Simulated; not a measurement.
# AlN/LiF: band offsets and transmission through a thin layer, part 4 of 5

Is the second crystal in AlN/LiF a barrier for electrons, for holes, or both? The lead is AlN rock salt(001) and the layer set into it LiF rock salt(001), on a common net of side 2.878 Å (+0.0 % and +0.0 % against typed lattice constants near PBE's). Layer spacings come from each crystal relaxed along the normal on that net, and the joins take the mean spacing. The first steps treat the bulk crystals alone. r2SCAN has lattice constants of its own, so the true strain differs.

r2SCAN DFT, plane waves, PAW files (the session's first sound run).

So far. Step 8 (Transmission through the layer, stack AlN 9 / LiF 6 …): At the listed wavevectors the lead's channels close after +0.04 eV and open again at +5.43 eV (grid energies). At +5.63 eV, 0.2 eV over the upper of these grid energies, the mean transmission is 0.042, and at -0.16 eV it is 3.9e-10. In the worse lead the potential repeats within 0.1 meV, which the program lets pass.

The structure was built from a prototype and need not be the compound's stable phase.

### Step 11. Band offsets

This step: Band offsets by the line-up of averaged potentials, r2SCAN DFT, plane waves, PAW files.

The middles of both crystals in the thickest stack are taken as bulk-like. The averaged potential there ties each bulk run's band edges to one scale.

The input, align.yaml:

```yaml
offset:
  left: { bulk: { run: AlN.run }, window: [6.512, 10.525], period: 2.0066 }
  right: { bulk: { run: LiF.run }, window: [23.466, 27.405], period: 1.9695 }
  interface: { run: b8.run, axis: 3 }
```

Launch:

```console
$ dft align-bands align.yaml -- --threads 4 --pin off
```

Numbers of over 12 decimals in the logs are rounded to 6 here.

Output:

```text
valence offset -6.372 eV, conduction offset -1.633 eV (right less left)
  left: levels by r2scan on the potential of r2scan; from 6.51 to 10.53 Å its average varies by 0.0001 eV and climbs by +0.0000; the bulk's density to 0.00 %
  right: levels by r2scan on the potential of r2scan; from 23.47 to 27.41 Å its average varies by 0.0004 eV and climbs by +0.0003; the bulk's density to 0.00 %
  line-up +1.7321 eV
```

Elapsed: 0.07 s, on 4 threads of Arm Neoverse V2, shared host.

Numbers from this step:

| Property | Result |
| --- | --- |
| valence-band offset | -6.372 eV |
| conduction-band offset | -1.633 eV |
| line-up of the mean potentials | 1.732 eV |
| climb of the potential across the left window | 2.22e-5 eV |
| climb of the potential across the right window | 2.99e-4 eV |

The valence offset is -6.37 eV. Inside the windows the averaged potential varies by 4.0e-4 eV at most, within the program's limit of 0.03 eV. By hand: the valence edge lies +6.769 eV from the mean potential in the first crystal and -1.335 eV in the second, and the means differ by +1.732 eV across the join, so the offset is (-1.335) − (+6.769) + (+1.732) = -6.372 eV.

### Step 12. The alignment as a diagram

This step: Band alignment, r2SCAN DFT, plane waves, PAW files.

No new run: the edges on one scale.

Band alignment, in eV, zero at the valence edge of the left side:

```csv
,conduction bottom,valence top
AlN (r2SCAN),5.30,0.00
LiF (r2SCAN),3.67,-6.37
```

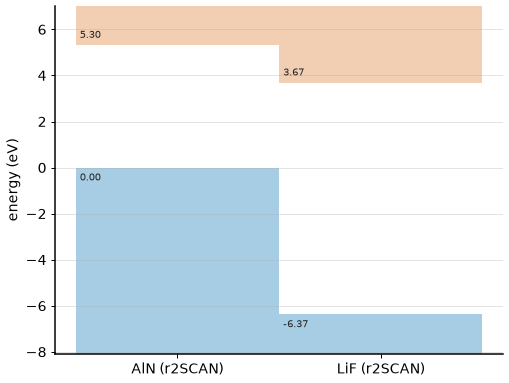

Band alignment. Shaded: valence and conduction bands.

### Step 13. Relaxing the interfaces

This step: r2SCAN DFT, plane waves, PAW files.

The stack is relaxed at a fixed cell, since the spacings at the joins were only estimated. The total length stays as laid. The atoms in the middle of the lead are held.

The input, input.yaml:

```yaml
crystal:
  lattice:
    - [2.878, 0.0, 0.0]
    - [0.0, 2.878, 0.0]
    - [1.439, 1.439, 33.8155139917]
  atoms:
    - { symbol: "N", position: [0.0, 0.0, 0.0] }
    - { symbol: Al, position: [0.5, 0.5, 0.0] }
    - { symbol: "N", position: [0.4703303006, 0.4703303006, 0.0593393987] }
    - { symbol: Al, position: [-0.0296696994, -0.0296696994, 0.0593393987] }
    - { symbol: "N", position: [-0.0593393987, -0.0593393987, 0.1186787975] }
    - { symbol: Al, position: [0.4406606013, 0.4406606013, 0.1186787975] }
    - { symbol: "N", position: [0.4109909019, 0.4109909019, 0.1780181962] }
    - { symbol: Al, position: [-0.0890090981, -0.0890090981, 0.1780181962] }
    - { symbol: "N", position: [-0.1186787975, -0.1186787975, 0.2373575949] }
    - { symbol: Al, position: [0.3813212025, 0.3813212025, 0.2373575949] }
    - { symbol: "N", position: [0.3516515032, 0.3516515032, 0.2966969937] }
    - { symbol: Al, position: [-0.1483484968, -0.1483484968, 0.2966969937] }
    - { symbol: "N", position: [-0.1780181962, -0.1780181962, 0.3560363924] }
    - { symbol: Al, position: [0.3219818038, 0.3219818038, 0.3560363924] }
    - { symbol: "N", position: [0.2923121044, 0.2923121044, 0.4153757911] }
    - { symbol: Al, position: [-0.2076878956, -0.2076878956, 0.4153757911] }
    - { symbol: "N", position: [-0.2373575949, -0.2373575949, 0.4747151899] }
    - { symbol: Al, position: [0.2626424051, 0.2626424051, 0.4747151899] }
    - { symbol: F, position: [0.2332467613, 0.2332467613, 0.5335064774] }
    - { symbol: Li, position: [-0.2667532387, -0.2667532387, 0.5335064774] }
    - { symbol: F, position: [-0.2958748269, -0.2958748269, 0.5917496539] }
    - { symbol: Li, position: [0.2041251731, 0.2041251731, 0.5917496539] }
    - { symbol: F, position: [0.1750035849, 0.1750035849, 0.6499928303] }
    - { symbol: Li, position: [-0.3249964151, -0.3249964151, 0.6499928303] }
    - { symbol: F, position: [-0.3541180034, -0.3541180034, 0.7082360067] }
    - { symbol: Li, position: [0.1458819966, 0.1458819966, 0.7082360067] }
    - { symbol: F, position: [0.1167604084, 0.1167604084, 0.7664791831] }
    - { symbol: Li, position: [-0.3832395916, -0.3832395916, 0.7664791831] }
    - { symbol: F, position: [-0.4123611798, -0.4123611798, 0.8247223596] }
    - { symbol: Li, position: [0.0876388202, 0.0876388202, 0.8247223596] }
    - { symbol: F, position: [0.058517232, 0.058517232, 0.882965536] }
    - { symbol: Li, position: [-0.441482768, -0.441482768, 0.882965536] }
    - { symbol: F, position: [-0.4706043562, -0.4706043562, 0.9412087124] }
    - { symbol: Li, position: [0.0293956438, 0.0293956438, 0.9412087124] }
kpoints:
  mp_grid: { grid: [8, 8, 1] }
scf:
  occupations: { method: fixed }
  max_iter: 120
hamiltonian:
  xc: r2scan
relax:
  f_tol: 0.03
  max_steps: 40
  constraints: [{ sites: [2, 3, 4, 5, 6, 7, 8, 9, 10, 11, 12, 13, 14, 15] }]
output:
  forces: true
```

Launch:

```console
$ dft run input.yaml --threads 4 --pin off --max-ram 10240MiB --backend cpu --events-out ev --progress --plain --runs-dir out
```

Output:

```text
[...]
Crystal: 34 atoms, lattice volume = 280.090 Å³
Basis set: ecut = 500 eV, 7191 PW (Γ), exchange–correlation on 96×96×1000 points (64 copies of the dense FFT grid, shifted against one another)
Bands: 110, of which v1, the nominal top of the filled ones, is band 76 counted from 1 (75 counted from 0)
Symmetry: 4 space group operations
k-points: 21 of 64
[...]
SCF iter   1: F=—  HF=-16497.631668 eV  |F-HF|=—  |Δ(HF+E_count)|=         —  Δρ=7.44e-3  dr2=3.85e-1  dr2_τ=1.71e0  ethr=1.77e-3  ⟨swp⟩=5.1  Hψ=8221  notcnv=0  defer=646
[...]
SCF iter   7: F=-16499.036477 eV  HF=-16499.036476 eV  |F-HF|=3.97e-7  |Δ(HF+E_count)|=   9.28e-6  Δρ=2.36e-5  dr2=1.05e-6  dr2_τ=1.55e-7  ethr=1.48e-8  ⟨swp⟩=4.0  Hψ=6255  notcnv=0
SCF 1 converged in 7 iterations: F = -16499.036477 eV  dr2 = 1.05e-6
[...]
relax step   1: F+E_penalty+E_count = -16499.03647674 eV  Δ(F+E_penalty+E_count) = +0.000e0 eV  max|allowed force component| = 1.101e0 eV/Å  Δτ_max = 0.0000 Å  (7 SCF iters, dr2 threshold 2.25e-5 eV, accepted)
[...]
SCF iter   4: F=-16499.079027 eV  HF=-16499.079036 eV  |F-HF|=9.57e-6  |Δ(HF+E_count)|=   1.64e-5  Δρ=8.95e-5  dr2=2.32e-5  dr2_τ=1.36e-6  ethr=4.99e-8  ⟨swp⟩=2.1  Hψ=6699  notcnv=0
SCF 2 converged in 4 iterations: F = -16499.079027 eV  dr2 = 2.32e-5
relax step   2: F+E_penalty+E_count = -16499.07902651 eV  Δ(F+E_penalty+E_count) = -4.255e-2 eV  max|allowed force component| = 5.834e-1 eV/Å  Δτ_max = 0.0140 Å  (4 SCF iters, dr2 threshold 7.58e-5 eV, accepted)
SCF iter   1: F=—  HF=-16499.102379 eV  |F-HF|=—  |Δ(HF+E_count)|=         —  Δρ=3.04e-3  dr2=1.27e-2  dr2_τ=2.67e-1  ethr=3.83e-4  ⟨swp⟩=4.8  Hψ=4168  notcnv=0  defer=316
[...]
SCF iter   5: F=-16499.109891 eV  HF=-16499.109892 eV  |F-HF|=8.30e-7  |Δ(HF+E_count)|=   2.07e-6  Δρ=5.42e-5  dr2=5.47e-6  dr2_τ=5.40e-7  ethr=1.40e-8  ⟨swp⟩=4.0  Hψ=5977  notcnv=0
SCF 3 converged in 5 iterations: F = -16499.109891 eV  dr2 = 5.47e-6
relax step   3: F+E_penalty+E_count = -16499.10989111 eV  Δ(F+E_penalty+E_count) = -3.086e-2 eV  max|allowed force component| = 1.042e-1 eV/Å  Δτ_max = 0.0390 Å  (5 SCF iters, dr2 threshold 2.13e-5 eV, accepted)
[...]
relax step   4: F+E_penalty+E_count = -16499.11319509 eV  Δ(F+E_penalty+E_count) = -3.304e-3 eV  max|allowed force component| = 1.098e-1 eV/Å  Δτ_max = 0.0426 Å  (7 SCF iters, accepted)
[...]
relax step   5: F+E_penalty+E_count = -16499.11478421 eV  Δ(F+E_penalty+E_count) = -1.589e-3 eV  max|allowed force component| = 5.486e-2 eV/Å  Δτ_max = 0.0135 Å  (6 SCF iters, accepted)
SCF iter   1: F=—  HF=-16499.114922 eV  |F-HF|=—  |Δ(HF+E_count)|=         —  Δρ=2.60e-4  dr2=1.58e-4  dr2_τ=1.98e-3  ethr=4.58e-7  ⟨swp⟩=3.4  Hψ=3861  notcnv=0  defer=336
[...]
SCF iter   5: F=-16499.115030 eV  HF=-16499.115030 eV  |F-HF|=2.05e-8  |Δ(HF+E_count)|=   2.69e-8  Δρ=3.79e-6  dr2=3.72e-8  dr2_τ=3.06e-9  ethr=6.58e-11  ⟨swp⟩=4.0  Hψ=6271  notcnv=0
SCF 6 converged in 5 iterations: F = -16499.115030 eV  dr2 = 3.72e-8
relax step   6: F+E_penalty+E_count = -16499.11502959 eV  Δ(F+E_penalty+E_count) = -2.454e-4 eV  max|allowed force component| = 9.948e-4 eV/Å  Δτ_max = 0.0033 Å  (5 SCF iters, accepted)
[...]
SCF iter   2: F=-16499.115030 eV  HF=-16499.115030 eV  |F-HF|=5.63e-9  |Δ(HF+E_count)|=   5.33e-9  Δρ=1.46e-6  dr2=1.19e-8  dr2_τ=3.42e-10  ethr=2.44e-11  ⟨swp⟩=3.0  Hψ=5295  notcnv=0
SCF 7 converged in 2 iterations: F = -16499.115030 eV  dr2 = 1.19e-8
SCF converged after 2 iterations
Free energy (F): -16499.115030 eV
[...]
Internal energy: -16499.115030 eV  (E = F + TS)
E sigma→0 (E₀):  -16499.115030 eV
Fermi energy:    8.407809 eV
[...]
--- Forces (eV/Å), atoms counted from 1 ---
  atom   1  N     -0.00000205    -0.00000205     0.00001442
  atom   2  Al     0.00000054     0.00000054    -0.00009655
  atom   3  N      0.00000754     0.00000754     0.19706733
  atom   4  Al     0.00000491     0.00000491    -0.10686654
  atom   5  N      0.00000508     0.00000508     0.00311655
  atom   6  Al     0.00000020     0.00000020    -0.00439387
  atom   7  N      0.00000218     0.00000218    -0.00012281
  atom   8  Al    -0.00000005    -0.00000005    -0.00023958
  atom   9  N     -0.00000000     0.00000000    -0.00000000
  atom  10  Al    -0.00000000     0.00000000     0.00000000
  atom  11  N     -0.00000218    -0.00000218     0.00012281
  atom  12  Al     0.00000005     0.00000005     0.00023958
  atom  13  N     -0.00000508    -0.00000508    -0.00311655
  atom  14  Al    -0.00000020    -0.00000020     0.00439387
  atom  15  N     -0.00000754    -0.00000754    -0.19706733
  atom  16  Al    -0.00000491    -0.00000491     0.10686654
  atom  17  N      0.00000205     0.00000205    -0.00001442
  atom  18  Al    -0.00000054    -0.00000054     0.00009655
  atom  19  F     -0.00000208    -0.00000208     0.00095340
  atom  20  Li     0.00000154     0.00000154    -0.00012248
  atom  21  F      0.00000055     0.00000055    -0.00040527
  atom  22  Li    -0.00000045    -0.00000045    -0.00030578
  atom  23  F      0.00000089     0.00000089     0.00002990
  atom  24  Li    -0.00000121    -0.00000121     0.00013169
  atom  25  F      0.00000105     0.00000105    -0.00006989
  atom  26  Li    -0.00000158    -0.00000158     0.00009351
  atom  27  F     -0.00000105    -0.00000105     0.00006989
  atom  28  Li     0.00000158     0.00000158    -0.00009351
  atom  29  F     -0.00000089    -0.00000089    -0.00002990
  atom  30  Li     0.00000121     0.00000121    -0.00013169
  atom  31  F     -0.00000055    -0.00000055     0.00040527
  atom  32  Li     0.00000045     0.00000045     0.00030578
  atom  33  F      0.00000208     0.00000208    -0.00095340
  atom  34  Li    -0.00000154    -0.00000154     0.00012248
  max |Σ_I F_I| component: 1.11e-17 eV/Å
--- Relaxed structure (6 steps of the walk, 6 accepted, 0 SCFs on fresh bases) ---
  F+E_penalty+E_count = -16499.11502959 eV   max|allowed force component| = 9.948e-4 eV/Å
  atoms:
    - { symbol: N, position: [0.000167848, 0.000167848, -0.000334614] }
    - { symbol: Al, position: [0.499550, 0.499550, 0.000900819] }
    - { symbol: N, position: [0.470330, 0.470330, 0.059339] }
    - { symbol: Al, position: [-0.029670, -0.029670, 0.059339] }
    - { symbol: N, position: [-0.059339, -0.059339, 0.118679] }
    - { symbol: Al, position: [0.440661, 0.440661, 0.118679] }
    - { symbol: N, position: [0.410991, 0.410991, 0.178018] }
    - { symbol: Al, position: [-0.089009, -0.089009, 0.178018] }
    - { symbol: N, position: [-0.118679, -0.118679, 0.237358] }
    - { symbol: Al, position: [0.381321, 0.381321, 0.237358] }
    - { symbol: N, position: [0.351652, 0.351652, 0.296697] }
    - { symbol: Al, position: [-0.148348, -0.148348, 0.296697] }
    - { symbol: N, position: [-0.178018, -0.178018, 0.356036] }
    - { symbol: Al, position: [0.321982, 0.321982, 0.356036] }
    - { symbol: N, position: [0.292312, 0.292312, 0.415376] }
    - { symbol: Al, position: [-0.207688, -0.207688, 0.415376] }
    - { symbol: N, position: [-0.237525, -0.237525, 0.475050] }
    - { symbol: Al, position: [0.263092, 0.263092, 0.473814] }
    - { symbol: F, position: [0.232163, 0.232163, 0.535669] }
    - { symbol: Li, position: [-0.267364, -0.267364, 0.534726] }
    - { symbol: F, position: [-0.296625, -0.296625, 0.593246] }
    - { symbol: Li, position: [0.203266, 0.203266, 0.593465] }
    - { symbol: F, position: [0.174528, 0.174528, 0.650946] }
    - { symbol: Li, position: [-0.325450, -0.325450, 0.650901] }
    - { symbol: F, position: [-0.354271, -0.354271, 0.708544] }
    - { symbol: Li, position: [0.145724, 0.145724, 0.708554] }
    - { symbol: F, position: [0.116913, 0.116913, 0.766171] }
    - { symbol: Li, position: [-0.383081, -0.383081, 0.766161] }
    - { symbol: F, position: [-0.411886, -0.411886, 0.823769] }
    - { symbol: Li, position: [0.088093, 0.088093, 0.823814] }
    - { symbol: F, position: [0.059267, 0.059267, 0.881470] }
    - { symbol: Li, position: [-0.440624, -0.440624, 0.881250] }
    - { symbol: F, position: [-0.469520, -0.469520, 0.939046] }
    - { symbol: Li, position: [0.030007, 0.030007, 0.939989] }
```

Elapsed: 88 s, on 4 threads; peak memory 2 GiB; 5.8 min of CPU time.

The steps of the relaxation:

| step | energy less that of the first step (eV) | largest force component (eV/Å) |
| --- | --- | --- |
| 1 | 0.0000 | 1.1015 |
| 2 | -0.0425 | 0.5834 |
| 3 | -0.0734 | 0.1042 |
| 4 | -0.0767 | 0.1098 |
| 5 | -0.0783 | 0.0549 |
| 6 | -0.0786 | 0.0010 |

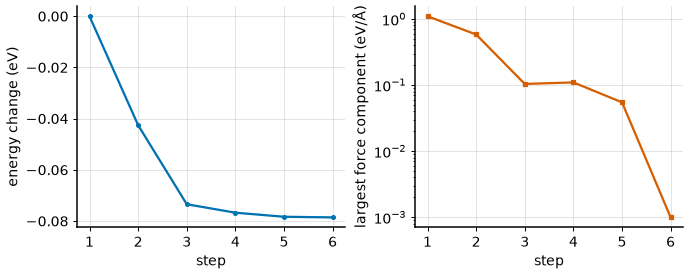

Energy and largest force along the relaxation.

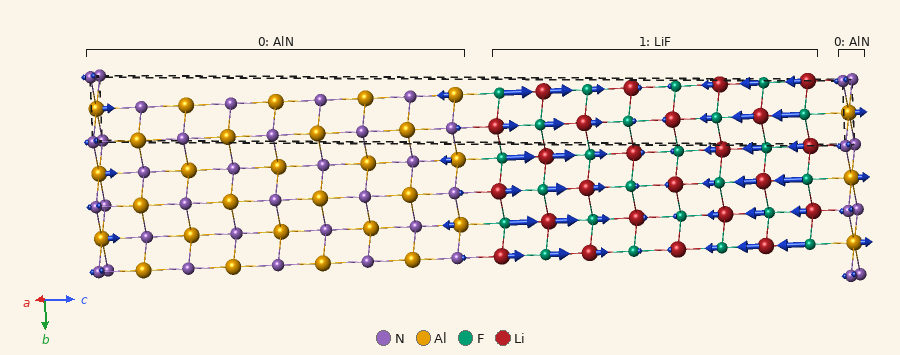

Displacements in the relaxation, exaggerated; the longest in the cell stands for 0.07 Å. 1×3×1 cells are drawn. Some periodic images of atoms are drawn too.

The atoms that moved most (Å):

```csv
atom,dx,dy,dz,length
F19,0.000,0.000,0.073,0.073
F33,0.000,0.000,-0.073,0.073
Li32,0.000,0.000,-0.058,0.058
Li22,0.000,0.000,0.058,0.058
F31,0.000,0.000,-0.051,0.051
F21,0.000,0.000,0.051,0.051
Li20,0.000,0.000,0.041,0.041
Li34,0.000,0.000,-0.041,0.041
```

The relaxed structure:

```xyz
34
Lattice="2.8780 0.0000 0.0000 0.0000 2.8780 0.0000 1.4390 1.4390 33.8155" Properties=species:S:1:pos:R:3 pbc="T T T"
N     0.0000    0.0000   -0.0113
Al    1.4390    1.4390    0.0305
N     1.4390    1.4390    2.0066
Al    0.0000    0.0000    2.0066
N     0.0000    0.0000    4.0132
Al    1.4390    1.4390    4.0132
N     1.4390    1.4390    6.0198
Al    0.0000    0.0000    6.0198
N     0.0000    0.0000    8.0264
Al    1.4390    1.4390    8.0264
N     1.4390    1.4390   10.0330
Al    0.0000    0.0000   10.0330
N     0.0000    0.0000   12.0396
Al    1.4390    1.4390   12.0396
N     1.4390    1.4390   14.0461
Al    0.0000    0.0000   14.0461
N     0.0000    0.0000   16.0641
Al    1.4390    1.4390   16.0223
F     1.4390    1.4390   18.1139
Li    0.0000    0.0000   18.0820
F     0.0000    0.0000   20.0609
Li    1.4390    1.4390   20.0683
F     1.4390    1.4390   22.0121
Li    0.0000    0.0000   22.0105
F     0.0000    0.0000   23.9598
Li    1.4390    1.4390   23.9601
F     1.4390    1.4390   25.9085
Li    0.0000    0.0000   25.9081
F     0.0000    0.0000   27.8562
Li    1.4390    1.4390   27.8577
F     1.4390    1.4390   29.8073
Li    0.0000    0.0000   29.7999
F     0.0000    0.0000   31.7543
Li    1.4390    1.4390   31.7862
```

Numbers from this step:

| Item | Value |
| --- | --- |
| free energy | -16499.1150 eV |
| Fermi energy | 8.408 eV |

The largest force component on a free atom ends at 9.9e-4 eV/Å.

(Continued in part 5 of 5.)

[Logs are printed without paths, hosts, clocks, repeated set-up lines and the standing remarks that a program may print on its own settings, such as how far it seeks lower states.]

[Hosts, paths, dates, database ids (printed as entryN), source tags and the programs' standing remarks are cut or masked in the printed files.]
